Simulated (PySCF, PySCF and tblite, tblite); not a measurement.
# C4H7N: telling isomers apart by computed NMR, part 2 of 4

PySCF and tblite. Atoms count from 0.

### Step 6. The ensemble, isomer A: properties at PBE0/pcSseg-1 in chloroform

Job settings and geometry (Å):

```
{"job": {"study": "conf", "smiles": "C#C[C@H](C)N", "search": {"seed": 7956, "n_embed": 60, "ff_keep": 14, "window": 2.5, "nmax": 6, "temps": [250, 298.15, 350], "t_ref": 298.15, "order": 0.002}, "level": {"nmr": {"xc": "PBE0", "basis": "pcSseg-1", "solvent": "chloroform"}}, "kind": "conf"}, "charge": 0, "multiplicity": 1}
C      1.147312     1.975703     0.582548
C      0.776661     0.910201     0.181250
C      0.283693    -0.417276    -0.179453
C     -0.960543    -0.292935    -1.060824
N     -0.031678    -1.234929     0.988907
H      1.485636     2.919400     0.893038
H      1.072223    -0.943080    -0.735690
H     -1.330202    -1.285227    -1.304446
H     -0.722545     0.239512    -1.978198
H     -1.740758     0.252438    -0.533212
H      0.783828    -1.334284     1.584085
H     -0.762426    -0.790209     1.535967
```

What it wrote:

```text
conformer  sym    E(xTB)   E(DFT)   G(298.15 K)  weight  dipole/D
    1     C1      0.000    0.000    0.000   0.8480    0.759
    2     C1      1.020    1.494    1.454   0.0729    2.036
    3     C1      2.087    1.665    1.405   0.0792    1.859

mean shielding (ppm) by class
class atoms           250 K   298.15 K      350 K
  0 C  0            110.212     110.22    110.229
  1 C  1             91.309     91.409     91.511
  2 C  2            145.454    145.407     145.36
  3 C  3            161.064    160.901    160.733
  4 N  4            208.094    208.612    209.146
  5 H  5             29.647     29.655     29.664
  6 H  6             28.011     27.986      27.96
  7 H  7,8,9         30.316     30.317     30.318
  8 H  10,11         30.453     30.466     30.481
```

The search (ETKDG and KDG, MMFF94s, GFN2-xTB) embedded 60 structures, kept 3 distinct ones after the force field and 3 after xTB; 3 were carried on (window 2.5 kcal/mol at the search's own energies). Energies: PBE0/pcSseg-1 in chloroform with D3(BJ).

The conformers at 298 K:

| no. | group | mirror pair | ΔE xTB | ΔE DFT | ΔG | weight (%) | μ (D) | C3–C2–N4–H10 (°) | A, B, C (GHz) |
| --- | --- | --- | --- | --- | --- | --- | --- | --- | --- |
| 1 | C1 | no | 0.00 | 0.00 | 0.00 | 84.8 | 0.76 | 180 | 8.35, 3.95, 2.95 |
| 2 | C1 | no | 1.02 | 1.49 | 1.45 | 7.3 | 2.04 | 56 | 8.33, 3.96, 2.94 |
| 3 | C1 | no | 2.09 | 1.67 | 1.41 | 7.9 | 1.86 | -175 | 8.53, 3.94, 2.92 |

Energies in kcal/mol. ΔG holds xTB vibrations and rotation, symmetry numbers and mirror pairs.

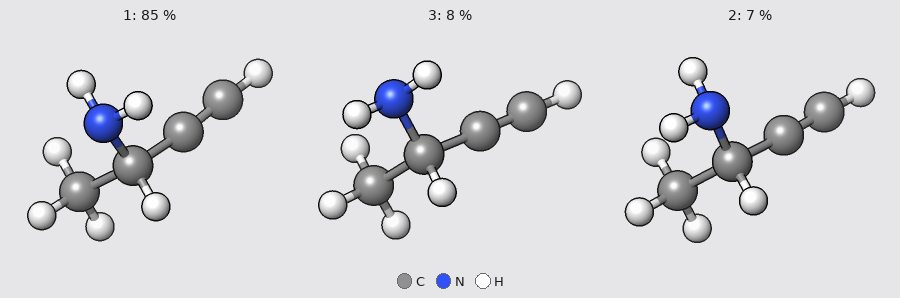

Conformers, most populated first.

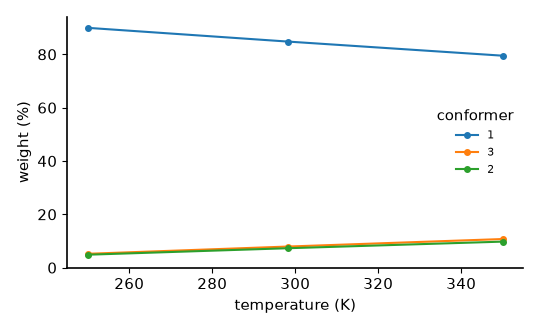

Weights against temperature.

Other ways of weighting, at the same temperature:

| scheme | 1 | 3 | 2 | mean μ (D) |
| --- | --- | --- | --- | --- |
| DFT free energy | 85 | 8 | 7 | 0.94 |
| DFT energy, symmetry counted | 88 | 5 | 7 | 0.91 |
| DFT energy alone | 88 | 5 | 7 | 0.91 |
| xTB energy, symmetry counted | 83 | 2 | 15 | 0.97 |
| xTB free energy | 81 | 4 | 15 | 1.00 |
| lowest conformer only | 100 | 0 | 0 | 0.76 |
| equal weights | 33 | 33 | 33 | 1.55 |
| conformers found from three starts alone | 92 | 0 | 8 | 0.86 |

Shifts against references run at the same level (¹H TMS 31.70, ¹³C TMS 187.6, ¹⁵N NH3 269.8 ppm of shielding), by class of atoms, at 298 K:

```
     atoms                                   environment  no. 1  no. 3  no. 2  average
        C1                                 alkyne carbon   96.5   94.7   94.3     96.2
        C0                        terminal alkyne carbon   77.4   77.2   77.3     77.4
        C2                propargylic sp3 CH bonded to N   42.0   42.5   43.4     42.2
        C3                                 methyl carbon   26.2   26.9   32.2     26.7
        H6  hydrogen on a propargylic sp3 CH bonded to N   3.64   4.36   3.85     3.71
        H5          hydrogen on a terminal alkyne carbon   2.07   1.90   1.92     2.04
H7, H8, H9                   hydrogen on a methyl carbon   1.38   1.36   1.38     1.38
  H10, H11                 hydrogen on an amine nitrogen   1.27   1.07   0.93     1.23
        N4                                amine nitrogen   62.8   51.1   54.5     61.2
```

Effective distances for nuclear Overhauser effects, ⟨r⁻⁶⟩^(−1/6) over all pairs of two classes (Å): H6···H10 2.54; H6···H7 2.60; H7···H10 3.07.

### Step 7. GFN2-xTB relaxation, isomer B, conformer 1

Job settings and geometry (Å):

```
{"job": {"xc": "GFN2-xTB", "basis": "xTB", "kind": "relax"}, "charge": 0, "multiplicity": 1}
C     -1.287200     0.589300    -0.112400
C     -0.391500    -0.609900    -0.314400
C      0.928600    -0.513900     0.485500
C      1.807200     0.539100    -0.058700
N      2.510400     1.352100    -0.461500
H     -0.838100     1.507300    -0.494300
H     -1.531900     0.742100     0.943400
H     -2.230600     0.448500    -0.646700
H     -0.173800    -0.747000    -1.372600
H     -0.929800    -1.510900     0.031900
H      1.434600    -1.477100     0.432400
H      0.703200    -0.320200     1.541500
```

What it wrote:

```text
step      E/eV     max force
  0    -408.56373    0.814
  1    -408.58872    0.501
  2    -408.59837    0.576
  3    -408.59787    1.462
  4    -408.60804    0.226
  5    -408.60922    0.097
  6    -408.61027    0.065
  7    -408.61071    0.071
  8    -408.61112    0.043
  9    -408.61140    0.049
 10    -408.61177    0.055
 11    -408.61222    0.077
 12    -408.61272    0.069
 13    -408.61314    0.049
 14    -408.61347    0.055
 15    -408.61376    0.049
 16    -408.61407    0.056
 17    -408.61439    0.052
 18    -408.61474    0.061
 19    -408.61508    0.052
 20    -408.61537    0.047
 21    -408.61556    0.032
 22    -408.61556    0.032
 23    -408.61563    0.030
 24    -408.61565    0.171
 25    -408.61582    0.032
 26    -408.61585    0.024
 27    -408.61593    0.018
 28    -408.61597    0.020
 29    -408.61605    0.029
 30    -408.61611    0.030
 31    -408.61618    0.027
 32    -408.61625    0.027
 33    -408.61632    0.024
 34    -408.61638    0.019
 35    -408.61643    0.021
 36    -408.61648    0.023
 37    -408.61654    0.026
 38    -408.61662    0.028
 39    -408.61670    0.021
 40    -408.61674    0.016
 41    -408.61677    0.014
 42    -408.61680    0.017
 43    -408.61682    0.015
 44    -408.61685    0.015
 45    -408.61687    0.013
 46    -408.61689    0.016
 47    -408.61691    0.018
 48    -408.61693    0.012
 49    -408.61695    0.011
 50    -408.61697    0.009
 51    -408.61697    0.009
 52    -408.61698    0.007
 53    -408.61699    0.008
 54    -408.61700    0.009
 55    -408.61700    0.008
 56    -408.61701    0.004
 57    -408.61701    0.004
```

The energy fell by 0.053 eV, and the atoms moved 0.06 Å (root mean square).

**GFN2-xTB relaxation, isomer B, conformer 2**

Job settings and geometry (Å):

```
{"job": {"xc": "GFN2-xTB", "basis": "xTB", "kind": "relax"}, "charge": 0, "multiplicity": 1}
C     -1.589300    -0.039800    -0.225300
C     -0.161700    -0.500900    -0.360300
C      0.827700     0.518100     0.224000
C      2.206200     0.067000     0.085200
N      3.303300    -0.305600     0.001800
H     -2.283000    -0.788000    -0.642000
H     -1.753800     0.903800    -0.770900
H     -1.861700     0.127900     0.828600
H      0.074900    -0.695400    -1.406400
H     -0.046700    -1.464700     0.175800
H      0.586800     0.703100     1.275200
H      0.698600     1.474000    -0.302300
```

What it wrote:

```text
step      E/eV     max force
  0    -408.55779    2.345
  1    -408.48676    6.542
  2    -408.60185    0.566
  3    -408.60676    0.301
  4    -408.61212    0.266
  5    -408.61388    0.143
  6    -408.61451    0.064
  7    -408.61483    0.055
  8    -408.61501    0.041
  9    -408.61508    0.018
 10    -408.61508    0.018
 11    -408.61510    0.042
 12    -408.61514    0.032
 13    -408.61516    0.013
 14    -408.61519    0.018
 15    -408.61521    0.019
 16    -408.61524    0.015
 17    -408.61525    0.011
 18    -408.61526    0.011
 19    -408.61526    0.012
 20    -408.61527    0.010
 21    -408.61528    0.005
 22    -408.61528    0.004
 23    -408.61528    0.007
 24    -408.61529    0.006
 25    -408.61529    0.004
 26    -408.61529    0.002
```

The energy fell by 0.058 eV, and the atoms moved 0.02 Å (root mean square).

### Step 8. Shieldings, isomer B, conformer 1: PBE0/pcSseg-1 in chloroform

Job settings and geometry (Å):

```
{"job": {"xc": "PBE0", "basis": "pcSseg-1", "solvent": "chloroform", "kind": "nmr", "pop": false}, "charge": 0, "multiplicity": 1}
C     -1.266049     0.602441    -0.117909
C     -0.401847    -0.639007    -0.298283
C      0.917270    -0.527503     0.478513
C      1.739237     0.535205    -0.041433
N      2.383996     1.377557    -0.467469
H     -0.733913     1.488567    -0.457414
H     -1.528318     0.738993     0.929611
H     -2.184824     0.511311    -0.692083
H     -0.182962    -0.783726    -1.358539
H     -0.940983    -1.519507     0.057996
H      1.482651    -1.461153     0.406410
H      0.716941    -0.323863     1.534572
```

What it wrote:

```text
coarse grid: 9752 points
cycle   1  E = -211.0273807090  dE =  4.478e-01  |g| = 4.301e-01  |ddm| = 2.952e+00
cycle   2  E = -210.9497993367  dE =  7.758e-02  |g| = 7.485e-01  |ddm| = 9.330e-01
cycle   3  E = -211.0696049729  dE = -1.198e-01  |g| = 1.217e-01  |ddm| = 5.662e-01
cycle   4  E = -211.0729558346  dE = -3.351e-03  |g| = 2.954e-02  |ddm| = 9.688e-02
cycle   5  E = -211.0731489377  dE = -1.931e-04  |g| = 6.179e-03  |ddm| = 2.468e-02
cycle   6  E = -211.0731579484  dE = -9.011e-06  |g| = 1.182e-03  |ddm| = 5.696e-03
final grid: 93432 points
cycle   7  E = -211.1027070652  dE = -2.431e-05  |g| = 6.550e-03  |ddm| = 2.129e-02
cycle   8  E = -211.1027041561  dE =  2.909e-06  |g| = 7.410e-03  |ddm| = 1.031e-02
cycle   9  E = -211.1027179244  dE = -1.377e-05  |g| = 1.034e-03  |ddm| = 5.549e-03
cycle  10  E = -211.1027181248  dE = -2.004e-07  |g| = 3.403e-04  |ddm| = 8.713e-04
cycle  11  E = -211.1027181486  dE = -2.379e-08  |g| = 6.091e-05  |ddm| = 2.255e-04
cycle  12  E = -211.1027181495  dE = -8.624e-10  |g| = 1.452e-05  |ddm| = 5.285e-05
converged SCF energy = -211.1027181495

GIAO shielding tensors (ppm)
atom      isotropic    diamagn.    paramagn.     s11        s22        s33       span
  0 C      171.712     248.749     -77.037    158.980    168.887    187.269     28.289
  1 C      163.311     247.326     -84.014    157.113    161.736    171.085     13.972
  2 C      167.659     249.676     -82.017    154.992    168.075    179.911     24.918
  3 C       57.983     260.677    -202.695    -62.176    -55.535    291.659    353.835
  4 N      -14.958     342.074    -357.032   -180.046   -170.024    305.196    485.243
  5 H       30.262      31.342      -1.080     25.790     29.813     35.182      9.392
  6 H       30.804      30.439       0.366     26.937     28.396     37.080     10.142
  7 H       30.391      29.401       0.991     25.847     27.552     37.774     11.927
  8 H       30.005      30.910      -0.905     25.582     28.586     35.847     10.265
  9 H       29.951      30.310      -0.359     24.842     28.352     36.661     11.820
 10 H       28.956      27.687       1.268     23.676     27.379     35.812     12.136
 11 H       29.443      29.140       0.303     25.332     27.763     35.233      9.901
```

It took 11 s on 1 thread of Intel Xeon Platinum 8488C, shared host.

Key values: HOMO -9.36 eV, LUMO 0.80 eV; dipole 4.82 D.

### Step 9. Shieldings, isomer B, conformer 2: PBE0/pcSseg-1 in chloroform

Job settings and geometry (Å):

```
{"job": {"xc": "PBE0", "basis": "pcSseg-1", "solvent": "chloroform", "kind": "nmr", "pop": false}, "charge": 0, "multiplicity": 1}
C     -1.597038    -0.037212    -0.226178
C     -0.156795    -0.515077    -0.355326
C      0.818826     0.519791     0.220035
C      2.181936     0.072453     0.098903
N      3.258644    -0.297255    -0.005113
H     -2.278402    -0.778699    -0.635670
H     -1.742024     0.896373    -0.766170
H     -1.855946     0.126103     0.818093
H      0.082144    -0.689294    -1.406735
H     -0.031865    -1.461504     0.175318
H      0.603790     0.693423     1.278732
H      0.717929     1.470213    -0.312609
```

What it wrote:

```text
coarse grid: 9752 points
cycle   1  E = -211.0278145062  dE =  4.461e-01  |g| = 4.315e-01  |ddm| = 2.985e+00
cycle   2  E = -210.9475980145  dE =  8.022e-02  |g| = 7.581e-01  |ddm| = 9.673e-01
cycle   3  E = -211.0704012816  dE = -1.228e-01  |g| = 1.180e-01  |ddm| = 5.933e-01
cycle   4  E = -211.0735683028  dE = -3.167e-03  |g| = 2.908e-02  |ddm| = 9.457e-02
cycle   5  E = -211.0737544681  dE = -1.862e-04  |g| = 7.117e-03  |ddm| = 2.666e-02
cycle   6  E = -211.0737668427  dE = -1.237e-05  |g| = 8.887e-04  |ddm| = 6.528e-03
cycle   7  E = -211.0737670026  dE = -1.600e-07  |g| = 3.090e-04  |ddm| = 8.569e-04
final grid: 93432 points
cycle   8  E = -211.1029659272  dE = -2.562e-05  |g| = 6.653e-03  |ddm| = 2.095e-02
cycle   9  E = -211.1029643526  dE =  1.575e-06  |g| = 7.136e-03  |ddm| = 1.039e-02
cycle  10  E = -211.1029772195  dE = -1.287e-05  |g| = 6.320e-04  |ddm| = 5.318e-03
cycle  11  E = -211.1029772954  dE = -7.590e-08  |g| = 2.801e-04  |ddm| = 6.845e-04
cycle  12  E = -211.1029773099  dE = -1.445e-08  |g| = 9.328e-05  |ddm| = 2.213e-04
cycle  13  E = -211.1029773118  dE = -1.938e-09  |g| = 1.282e-05  |ddm| = 6.292e-05
cycle  14  E = -211.1029773118  dE = -3.433e-11  |g| = 3.650e-06  |ddm| = 1.081e-05
converged SCF energy = -211.1029773118

GIAO shielding tensors (ppm)
atom      isotropic    diamagn.    paramagn.     s11        s22        s33       span
  0 C      170.549     246.784     -76.236    159.643    163.832    188.170     28.527
  1 C      161.514     247.808     -86.294    149.267    162.570    172.706     23.439
  2 C      168.080     249.319     -81.238    151.733    166.712    185.796     34.063
  3 C       57.942     259.013    -201.071    -63.016    -56.600    293.443    356.459
  4 N      -12.070     341.923    -353.993   -171.572   -167.023    302.385    473.956
  5 H       30.342      28.643       1.699     25.787     27.528     37.709     11.922
  6 H       30.722      29.602       1.120     26.525     28.871     36.771     10.245
  7 H       30.725      29.733       0.992     26.528     28.875     36.771     10.243
  8 H       29.908      30.984      -1.076     25.194     29.456     35.073      9.879
  9 H       29.907      31.141      -1.235     25.192     29.454     35.075      9.883
 10 H       29.392      29.087       0.305     24.547     28.999     34.631     10.083
 11 H       29.391      28.870       0.521     24.546     29.002     34.626     10.080
```

Run time: 13 s. Hardware: 1 thread of Intel Xeon Platinum 8488C, shared host.

This run: HOMO -9.34 eV, LUMO 0.92 eV; dipole 4.93 D.

### Step 10. Boltzmann average, isomer B: properties at PBE0/pcSseg-1 in chloroform

Job settings and geometry (Å):

```
{"job": {"study": "conf", "smiles": "CCCC#N", "search": {"seed": 7956, "n_embed": 60, "ff_keep": 14, "window": 2.5, "nmax": 6, "temps": [250, 298.15, 350], "t_ref": 298.15, "order": 0.002}, "level": {"nmr": {"xc": "PBE0", "basis": "pcSseg-1", "solvent": "chloroform"}}, "kind": "conf"}, "charge": 0, "multiplicity": 1}
C     -1.266049     0.602441    -0.117909
C     -0.401847    -0.639007    -0.298283
C      0.917270    -0.527503     0.478513
C      1.739237     0.535205    -0.041433
N      2.383996     1.377557    -0.467469
H     -0.733913     1.488567    -0.457414
H     -1.528318     0.738993     0.929611
H     -2.184824     0.511311    -0.692083
H     -0.182962    -0.783726    -1.358539
H     -0.940983    -1.519507     0.057996
H      1.482651    -1.461153     0.406410
H      0.716941    -0.323863     1.534572
```

What it wrote:

```text
conformer  sym    E(xTB)   E(DFT)   G(298.15 K)  weight  dipole/D
    1     C1      0.000    0.000    0.000   0.6682    4.821
    2     Cs      0.040    0.037    0.415   0.3318    4.931

mean shielding (ppm) by class
class atoms           250 K   298.15 K      350 K
  0 C  0            171.325    171.326    171.327
  1 C  1            162.714    162.715    162.716
  2 C  2            167.799    167.799    167.799
  3 C  3             57.969     57.969     57.969
  4 N  4            -13.998      -14.0    -14.001
  5 H  5,6,7         30.522     30.522     30.522
  6 H  8,9           29.955     29.955     29.955
  7 H  10,11         29.263     29.263     29.263
```

The search (ETKDG and KDG, MMFF94s, GFN2-xTB) embedded 60 structures, kept 2 distinct ones after the force field and 2 after xTB; 2 were carried on (window 2.5 kcal/mol at the search's own energies). Energies: PBE0/pcSseg-1 in chloroform with D3(BJ).

Conformer by conformer (298 K):

```
no.  group  mirror pair  ΔE xTB  ΔE DFT    ΔG  weight (%)  μ (D)  C0–C1–C2–C3 (°)      A, B, C (GHz)
  1     C1          yes    0.00    0.00  0.00        66.8   4.82              -65  10.29, 3.31, 2.77
  2     Cs           no    0.04    0.04  0.41        33.2   4.93             -180  23.72, 2.32, 2.20
```

Energies in kcal/mol. ΔG holds xTB vibrations and rotation, symmetry numbers and mirror pairs.

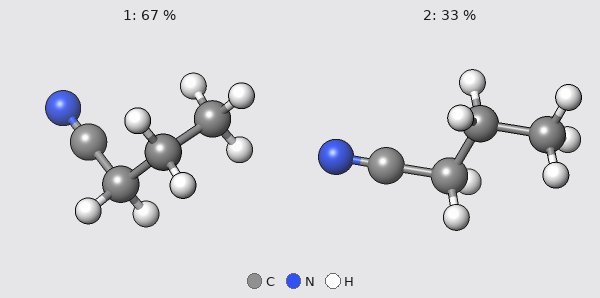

Conformers, most populated first.

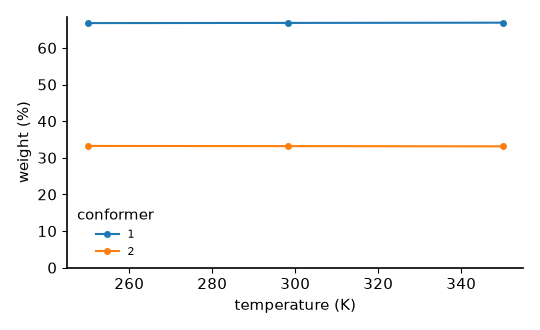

Weights against temperature.

How the weights hang on the way they are made:

```
                                  scheme    1    2  mean μ (D)
                         DFT free energy   67   33        4.86
            DFT energy, symmetry counted   68   32        4.86
                        DFT energy alone   52   48        4.87
            xTB energy, symmetry counted   68   32        4.86
                         xTB free energy   67   33        4.86
                   lowest conformer only  100    0        4.82
                           equal weights   50   50        4.88
conformers found from three starts alone    0  100        4.93
```

Shifts against references run at the same level (¹H TMS 31.70, ¹³C TMS 187.6, ¹⁵N NH3 269.8 ppm of shielding), by class of atoms, at 298 K:

```
     atoms                            environment  no. 1  no. 2  average
        C3                         nitrile carbon  129.6  129.6    129.6
        C1                                sp3 CH2   24.3   26.1     24.9
        C2                 sp3 CH2 α to a nitrile   19.9   19.5     19.8
        C0                          methyl carbon   15.9   17.0     16.3
  H10, H11  hydrogen on an sp3 CH2 α to a nitrile   2.50   2.31     2.43
    H8, H9                 hydrogen on an sp3 CH2   1.72   1.79     1.74
H5, H6, H7            hydrogen on a methyl carbon   1.21   1.10     1.18
        N4                       nitrile nitrogen  284.8  281.9    283.8
```

Effective distances for nuclear Overhauser effects, ⟨r⁻⁶⟩^(−1/6) over all pairs of two classes (Å): H5···H8 2.61; H8···H10 2.61; H5···H10 3.06.

(Part 2 of 4 ends here.)
